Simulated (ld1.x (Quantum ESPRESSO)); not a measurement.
# Yb: generating and testing a TM potential, part 2 of 2

Do these settings give a usable potential? It is generated, then checked for transferability, scattering, ghosts and hardness.

ld1.x (Quantum ESPRESSO) 7.5; PBE, scalar-relativistic. The steps go on from the part before.

## (3) Transferability test

The input, Yb.test.in:

```
 &input
   title='Yb', zed=70., rel=1, dft='PBE', iswitch=2,
   config='[Xe] 4f14 5d0 6s2 6p0'
 /
 &test
   file_pseudo='Yb.UPF', nconf=8,
   configts(1)='4f14 5d0 6s2 6p0',
   configts(2)='4f14 5d0 6s1 6p0',
   configts(3)='4f14 5d0 6s0 6p0',
   configts(4)='4f13 5d0 6s0 6p0',
   configts(5)='4f14 5d1 6s0 6p0',
   configts(6)='4f14 5d0 6s0 6p1',
   configts(7)='4f12 5d0 6s0 6p0',
   configts(8)='4f14 5d0 6s0 6p2'
 /
```

On the command line:

```bash
ld1.x < Yb.test.in > Yb.test.out
```

Yb.test.out, the pseudopotential blocks, each with the warnings that came before it:

```text
     BEWARE! Errors in PS-KS equations
     ---------------------- Testing the pseudopotential ----------------------

     Yb
     scalar relativistic calculation

     atomic number is 70.00   valence charge is 16.00
     dft =PBE   lsd =0 sic =0 latt =0  beta=0.20 tr2=1.0E-14
     mesh =1269 r(mesh) =  99.63413 xmin = -7.00 dx = 0.01250

     n l     nl             e AE (Ry)        e PS (Ry)    De AE-PS (Ry)
     4 3     4F   1(14.00)       -0.22136       -0.22135       -0.00001
     3 2     5D   1( 0.00)       -0.04894       -0.04894        0.00000
     1 0     6S   1( 2.00)       -0.28800       -0.28800        0.00000
     2 1     6P   1( 0.00)       -0.08127       -0.08127       -0.00000

     eps = 3.8E-15  iter = 21

     Etot =  -28119.618122 Ry,  -14059.809061 Ha, -382586.894904 eV
     Etotps =  -235.216502 Ry,    -117.608251 Ha,   -3200.283546 eV

     Ekin =     521.961286 Ry,     260.980643 Ha,    7101.645084 eV
     Encl =    -529.436939 Ry,    -264.718469 Ha,   -7203.356516 eV
     Ehrt =     240.718258 Ry,     120.359129 Ha,    3275.138751 eV
     Ecxc =     -30.871785 Ry,     -15.435893 Ha,    -420.032036 eV
     Epseu=    -437.587323 Ry,    -218.793661 Ha,   -5953.678829 eV

     ---------------------- End of pseudopotential test ----------------------

     ---------------------- Testing the pseudopotential ----------------------

     Yb
     scalar relativistic calculation

     atomic number is 70.00   valence charge is 16.00
     dft =PBE   lsd =0 sic =0 latt =0  beta=0.20 tr2=1.0E-14
     mesh =1269 r(mesh) =  99.63413 xmin = -7.00 dx = 0.01250

     n l     nl             e AE (Ry)        e PS (Ry)    De AE-PS (Ry)
     4 3     4F   1(14.00)       -0.71593       -0.71496       -0.00096
     3 2     5D   1( 0.00)       -0.47471       -0.47223       -0.00248
     1 0     6S   1( 1.00)       -0.68165       -0.67658       -0.00507  !
     2 1     6P   1( 0.00)       -0.40642       -0.41783        0.01141  !

     eps = 2.2E-15  iter = 36

     Etot =  -28119.138079 Ry,  -14059.569039 Ha, -382580.363581 eV
     Etotps =  -234.737570 Ry,    -117.368785 Ha,   -3193.767347 eV
     dEtot_ae =       0.480043 Ry
     dEtot_ps =       0.478932 Ry,   Delta E=       0.001112 Ry

     Ekin =     522.515023 Ry,     261.257512 Ha,    7109.179061 eV
     Encl =    -521.496042 Ry,    -260.748021 Ha,   -7095.315106 eV
     Ehrt =     233.145721 Ry,     116.572860 Ha,    3172.109132 eV
     Ecxc =     -30.602078 Ry,     -15.301039 Ha,    -416.362487 eV
     Epseu=    -438.300195 Ry,    -219.150097 Ha,   -5963.377947 eV

     ---------------------- End of pseudopotential test ----------------------

     Warning: n=1, l=0 expected 0 nodes, found 1
     Warning: n=2, l=1 expected 0 nodes, found 1
     Warning: n=4, l=3 expected 0 nodes, found 1
     ---------------------- Testing the pseudopotential ----------------------

     Yb
     scalar relativistic calculation

     atomic number is 70.00   valence charge is 16.00
     dft =PBE   lsd =0 sic =0 latt =0  beta=0.20 tr2=1.0E-14
     mesh =1269 r(mesh) =  99.63413 xmin = -7.00 dx = 0.01250

     n l     nl             e AE (Ry)        e PS (Ry)    De AE-PS (Ry)
     4 3     4F   1(14.00)       -1.29606       -1.28378       -0.01228  !
     3 2     5D   1( 0.00)       -0.98342       -0.96083       -0.02259  !
     1 0     6S   1( 0.00)       -1.12126       -1.08349       -0.03778  !
     2 1     6P   1( 0.00)       -0.76823       -0.95927        0.19104  !

     eps = 4.5E-15  iter =  9

     Etot =  -28118.238053 Ry,  -14059.119027 Ha, -382568.118113 eV
     Etotps =  -233.856504 Ry,    -116.928252 Ha,   -3181.779831 eV
     dEtot_ae =       1.380069 Ry
     dEtot_ps =       1.359998 Ry,   Delta E=       0.020071 Ry

     Ekin =     523.388073 Ry,     261.694036 Ha,    7121.057501 eV
     Encl =    -512.275742 Ry,    -256.137871 Ha,   -6969.866535 eV
     Ehrt =     224.915269 Ry,     112.457635 Ha,    3060.128129 eV
     Ecxc =     -30.374179 Ry,     -15.187089 Ha,    -413.261757 eV
     Epseu=    -439.509925 Ry,    -219.754963 Ha,   -5979.837170 eV

     ---------------------- End of pseudopotential test ----------------------

     ---------------------- Testing the pseudopotential ----------------------

     Yb
     scalar relativistic calculation

     atomic number is 70.00   valence charge is 16.00
     dft =PBE   lsd =0 sic =0 latt =0  beta=0.20 tr2=1.0E-14
     mesh =1269 r(mesh) =  99.63413 xmin = -7.00 dx = 0.01250

     n l     nl             e AE (Ry)        e PS (Ry)    De AE-PS (Ry)
     4 3     4F   1(13.00)       -2.64555       -2.81865        0.17309  !
     3 2     5D   1( 0.00)       -1.84198       -1.84219        0.00021
     1 0     6S   1( 0.00)       -1.78208       -1.78208        0.00000
     2 1     6P   1( 0.00)       -1.32428       -1.32428        0.00000

     eps = 3.5E-15  iter =  9

     Etot =  -28116.284060 Ry,  -14058.142030 Ha, -382541.532677 eV
     Etotps =  -231.835042 Ry,    -115.917521 Ha,   -3154.276430 eV
     dEtot_ae =       3.334062 Ry
     dEtot_ps =       3.381461 Ry,   Delta E=      -0.047398 Ry

     Ekin =     510.596218 Ry,     255.298109 Ha,    6947.015445 eV
     Encl =    -486.610215 Ry,    -243.305108 Ha,   -6620.669258 eV
     Ehrt =     203.785374 Ry,     101.892687 Ha,    2772.641268 eV
     Ecxc =     -28.948150 Ry,     -14.474075 Ha,    -393.859648 eV
     Epseu=    -430.658268 Ry,    -215.329134 Ha,   -5859.404238 eV

     ---------------------- End of pseudopotential test ----------------------

     ---------------------- Testing the pseudopotential ----------------------

     Yb
     scalar relativistic calculation

     atomic number is 70.00   valence charge is 16.00
     dft =PBE   lsd =0 sic =0 latt =0  beta=0.20 tr2=1.0E-14
     mesh =1269 r(mesh) =  99.63413 xmin = -7.00 dx = 0.01250

     n l     nl             e AE (Ry)        e PS (Ry)    De AE-PS (Ry)
     4 3     4F   1(14.00)       -0.61339       -0.59692       -0.01646  !
     3 2     5D   1( 1.00)       -0.41262       -0.40591       -0.00671  !
     1 0     6S   1( 0.00)       -0.63741       -0.62304       -0.01437  !
     2 1     6P   1( 0.00)       -0.37818       -0.37181       -0.00637  !

     eps = 5.8E-15  iter = 15

     Etot =  -28118.921872 Ry,  -14059.460936 Ha, -382577.421942 eV
     Etotps =  -234.526577 Ry,    -117.263289 Ha,   -3190.896639 eV
     dEtot_ae =       0.696250 Ry
     dEtot_ps =       0.689925 Ry,   Delta E=       0.006325 Ry

     Ekin =     522.137617 Ry,     261.068808 Ha,    7104.044179 eV
     Encl =    -523.786764 Ry,    -261.893382 Ha,   -7126.481967 eV
     Ehrt =     234.876558 Ry,     117.438279 Ha,    3195.658366 eV
     Ecxc =     -30.658100 Ry,     -15.329050 Ha,    -417.124697 eV
     Epseu=    -437.095888 Ry,    -218.547944 Ha,   -5946.992520 eV

     ---------------------- End of pseudopotential test ----------------------

     ---------------------- Testing the pseudopotential ----------------------

     Yb
     scalar relativistic calculation

     atomic number is 70.00   valence charge is 16.00
     dft =PBE   lsd =0 sic =0 latt =0  beta=0.20 tr2=1.0E-14
     mesh =1269 r(mesh) =  99.63413 xmin = -7.00 dx = 0.01250

     n l     nl             e AE (Ry)        e PS (Ry)    De AE-PS (Ry)
     4 3     4F   1(14.00)       -0.82539       -0.70911       -0.11628  !
     3 2     5D   1( 0.00)       -0.55669       -0.48851       -0.06818  !
     1 0     6S   1( 0.00)       -0.74517       -0.69082       -0.05435  !
     2 1     6P   1( 1.00)       -0.46383       -0.44064       -0.02319  !

     eps = 9.1E-15  iter = 18

     Etot =  -28118.859649 Ry,  -14059.429825 Ha, -382576.575353 eV
     Etotps =  -234.482405 Ry,    -117.241202 Ha,   -3190.295642 eV
     dEtot_ae =       0.758473 Ry
     dEtot_ps =       0.734097 Ry,   Delta E=       0.024376 Ry

     Ekin =     521.426906 Ry,     260.713453 Ha,    7094.374468 eV
     Encl =    -521.847621 Ry,    -260.923810 Ha,   -7100.098585 eV
     Ehrt =     233.220466 Ry,     116.610233 Ha,    3173.126087 eV
     Ecxc =     -30.625757 Ry,     -15.312879 Ha,    -416.684654 eV
     Epseu=    -436.656398 Ry,    -218.328199 Ha,   -5941.012958 eV

     ---------------------- End of pseudopotential test ----------------------

     ---------------------- Testing the pseudopotential ----------------------

     Yb
     scalar relativistic calculation

     atomic number is 70.00   valence charge is 16.00
     dft =PBE   lsd =0 sic =0 latt =0  beta=0.20 tr2=1.0E-14
     mesh =1269 r(mesh) =  99.63413 xmin = -7.00 dx = 0.01250

     n l     nl             e AE (Ry)        e PS (Ry)    De AE-PS (Ry)
     4 3     4F   1(12.00)       -4.20091       -4.65511        0.45420  !
     3 2     5D   1( 0.00)       -2.82914       -2.87556        0.04641  !
     1 0     6S   1( 0.00)       -2.52617       -2.52617        0.00000
     2 1     6P   1( 0.00)       -1.97182       -1.97182        0.00000

     eps = 3.3E-15  iter =  9

     Etot =  -28112.872967 Ry,  -14056.436484 Ha, -382495.122397 eV
     Etotps =  -228.119267 Ry,    -114.059633 Ha,   -3103.720742 eV
     dEtot_ae =       6.745155 Ry
     dEtot_ps =       7.097235 Ry,   Delta E=      -0.352080 Ry

     Ekin =     491.225459 Ry,     245.612729 Ha,    6683.462845 eV
     Encl =    -456.597425 Ry,    -228.298713 Ha,   -6212.324448 eV
     Ehrt =     180.286238 Ry,      90.143119 Ha,    2452.919228 eV
     Ecxc =     -27.109004 Ry,     -13.554502 Ha,    -368.836790 eV
     Epseu=    -415.924534 Ry,    -207.962267 Ha,   -5658.941577 eV

     ---------------------- End of pseudopotential test ----------------------

     BEWARE! Errors in PS-KS equations
     ---------------------- Testing the pseudopotential ----------------------

     Yb
     scalar relativistic calculation

     atomic number is 70.00   valence charge is 16.00
     dft =PBE   lsd =0 sic =0 latt =0  beta=0.20 tr2=1.0E-14
     mesh =1269 r(mesh) =  99.63413 xmin = -7.00 dx = 0.01250

     n l     nl             e AE (Ry)        e PS (Ry)    De AE-PS (Ry)
     4 3     4F   1(14.00)       -0.44305       -0.39959       -0.04345  !
     3 2     5D   1( 0.00)       -0.19968       -0.17347       -0.02621  !
     1 0     6S   1( 0.00)       -0.40886       -0.38634       -0.02252  !
     2 1     6P   1( 2.00)       -0.17232       -0.16556       -0.00676  !

     eps = 6.7E-15  iter = 22

     Etot =  -28119.174089 Ry,  -14059.587045 Ha, -382580.853531 eV
     Etotps =  -234.783364 Ry,    -117.391682 Ha,   -3194.390401 eV
     dEtot_ae =       0.444033 Ry
     dEtot_ps =       0.433138 Ry,   Delta E=       0.010895 Ry

     Ekin =     522.369407 Ry,     261.184703 Ha,    7107.197843 eV
     Encl =    -526.622449 Ry,    -263.311225 Ha,   -7165.063439 eV
     Ehrt =     238.012470 Ry,     119.006235 Ha,    3238.324620 eV
     Ecxc =     -30.796012 Ry,     -15.398006 Ha,    -419.001091 eV
     Epseu=    -437.746779 Ry,    -218.873389 Ha,   -5955.848334 eV

     ---------------------- End of pseudopotential test ----------------------
```

1 test gave no usable energy difference (4f14 5d0 6s0 6p2).

The tests as a table, with energies relative to 4f14 5d0 6s2 6p0. A star marks tests that logged a warning.

| valence configuration | charge | ΔE all-electron (eV) | error AE − PS (meV) |
| --- | --- | --- | --- |
| 4f14 5d0 6s1 6p0 | +1 | 6.531 | +15 |
| 4f14 5d0 6s0 6p0 * | +2 | 18.777 | +273 |
| 4f13 5d0 6s0 6p0 | +3 | 45.362 | -645 |
| 4f14 5d1 6s0 6p0 | +1 | 9.473 | +86 |
| 4f14 5d0 6s0 6p1 | +1 | 10.320 | +332 |
| 4f12 5d0 6s0 6p0 | +4 | 91.773 | -4790 |

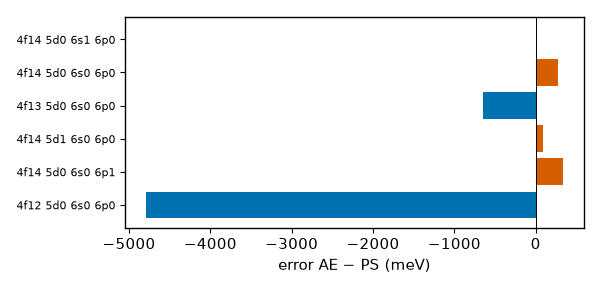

Error of the potential in each test configuration.

## (4) Does it scatter like the atom?

Taken from the files of the generation run. The phase is arctan(r·u′/u) with u = r·R, unwrapped, with energies in Ry. A pole is an energy at which the radial function vanishes at the test radius. The pseudo phase is shifted by a multiple of π to meet the all-electron one at the reference energy. Levels narrower than the energy grid can be missing from the poles. The last column is the largest difference on the grid between −1 and +1 Ry.

```tsv
channel	radius (bohr)	reference (Ry)	poles AE	poles PS	window around the reference with phases within 0.05 rad (Ry)	largest difference near zero (rad)
s	3.65	-0.29	0.69	-1.29, 0.69, 4.27	-1.2 to 2.0	0.004
p	3.65	-0.08	-2.00, 1.59	0.14, 1.82	-1.9 to 0.0	3.071
d	3.65	-0.05	0.32, 3.32	0.32, 3.47	below 1.2	0.016
f	3.65	-0.22	-0.21, 2.35	-0.21, 2.39	below 1.0	0.032
```

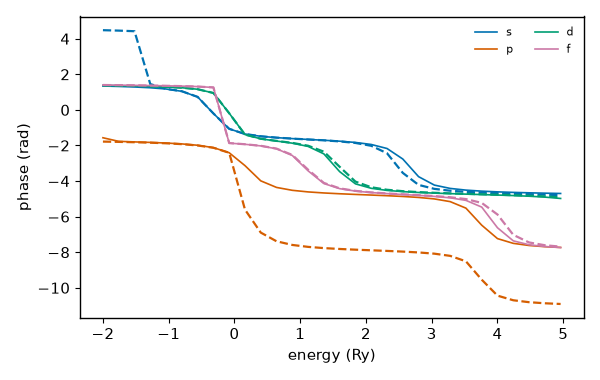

Phases by channel: all-electron solid, pseudo dashed.

## (5) Cutoff and ghost test in a Bessel basis

This step uses the generator's waves and projectors in a separate script. Basis: spherical Bessel functions vanishing at 20 bohr, q² up to the cutoff; potential fixed at the reference.

All-electron valence levels (Ry): 6s -0.2880, 6p -0.0813, 4f -0.2214, 5d -0.0489. The lowest levels of each channel (Ry) by cutoff; the last column sums, over occupied levels, occupation times the distance from the level at 400 Ry. A positive value at high cutoff is not a bound level.

| cutoff (Ry) | s #1 | s #2 | p #1 | f #1 | d #1 | Σ f·Δε (mRy) |
| --- | --- | --- | --- | --- | --- | --- |
| 8 | -0.9566 | -0.2863 | -0.0810 | 0.0978 | -0.0188 | 4466.6 |
| 18 | -1.2847 | -0.2879 | -0.0812 | 0.0978 | -0.0488 | 4463.3 |
| 35 | -1.2863 | -0.2880 | -0.0812 | 0.0978 | -0.0489 | 4463.1 |
| 55 | -1.2863 | -0.2880 | -0.0812 | 0.0978 | -0.0489 | 4463.1 |
| 90 | -1.2863 | -0.2880 | -0.0812 | 0.0978 | -0.0489 | 4463.1 |
| 140 | -1.2863 | -0.2880 | -0.0812 | 0.0978 | -0.0489 | 4462.8 |
| 230 | -1.2863 | -0.2880 | -0.0812 | -0.1954 | -0.0489 | 357.7 |
| 300 | -1.2863 | -0.2880 | -0.0812 | -0.2205 | -0.0489 | 6.3 |
| 400 | -1.2863 | -0.2880 | -0.0812 | -0.2210 | -0.0489 | 0.0 |

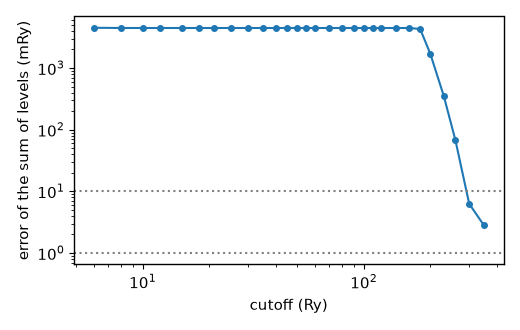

Occupation-weighted error of the valence levels against the cutoff; the dotted lines mark 10 and 1 mRy.

The sum stays within 10 mRy from 300 Ry and within 1 mRy only somewhere over 300 Ry. The sum leaves out empty levels, which can need more. Ghost test: ghost state, bound below the all-electron valence or empty levels of the same l: s at -17.5 eV.

## (6) Outcome

The summary covers parts 1 to 2.

| quantity | value |
| --- | --- |
| cutoffs for 10 and 1 mRy, occupied levels | 300 Ry and over 300 Ry |
| bound ghosts | s at -17.50 eV |
| largest test error (AE − PS) | -4790 meV, for 4f12 5d0 6s0 6p0 (1 test unsolved) |
| largest phase difference near zero energy, channels read | 3.071 rad |

What this shows: It has a bound ghost (s), a state that the atom doesn't have, and that rules the file out. By total energies transferability is poor: the largest error is 4790 meV on 91.8 eV, for 4f12 5d0 6s0 6p0. That test lies far up in energy; among those under 40 eV, nearer to bonding, the largest error is 332 meV. Of the tests 1 gave no usable energy difference, which is a warning in itself. It counts as very hard, with 300 Ry needed at the looser tolerance. The tighter tolerance needs over 300 Ry, and converged work needs a cutoff nearer that. The slowest occupied level is 4f: taken alone it needs 300 Ry to come within 1 mRy, against 10 Ry for 6s. Near zero energy the largest phase difference among the channels read is 3.07 rad, in the p channel. A step near π is an extra or missing state, not a misfit of shape. The pseudo curves have poles with no partner nearby in the atom's: s at -1.29 Ry, p at 0.14 Ry. At positive energy that is a spurious or a displaced resonance. All of this concerns the isolated atom, not yet a solid.

Time and hardware: the run behind this took 2.1 s of wall time on one thread of Arm Neoverse V2. The machine was shared with other jobs, which can slow a run.
